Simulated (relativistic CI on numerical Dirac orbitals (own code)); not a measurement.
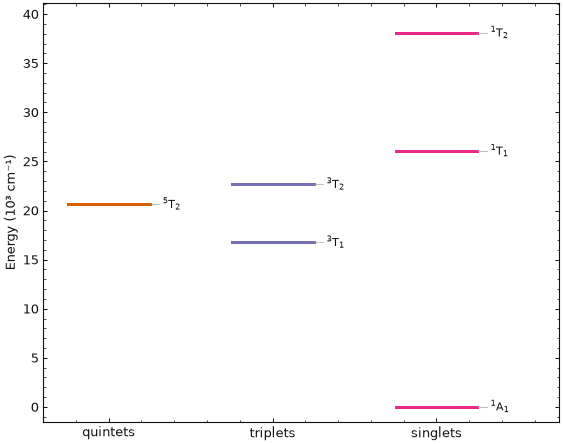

Terms of d⁶ with B = 930 and C = 4,350 cm⁻¹ in a field of Oh symmetry with 10Dq = 28,830 cm⁻¹. Parametric ligand-field model of a d shell (Racah B and C, crystal field, no spin-orbit coupling), computed by exact diagonalisation.

> Give the ground term and the d–d bands.

The ground term is ¹A₁, low spin, with 0.0 electrons in the e pair. Lowest spin-allowed bands: ¹T₁ at 26,100 cm⁻¹ and ¹T₂ at 38,100 cm⁻¹. Lowest spin-forbidden terms: ³T₁ at 16,800 cm⁻¹ and ⁵T₂ at 20,600 cm⁻¹.
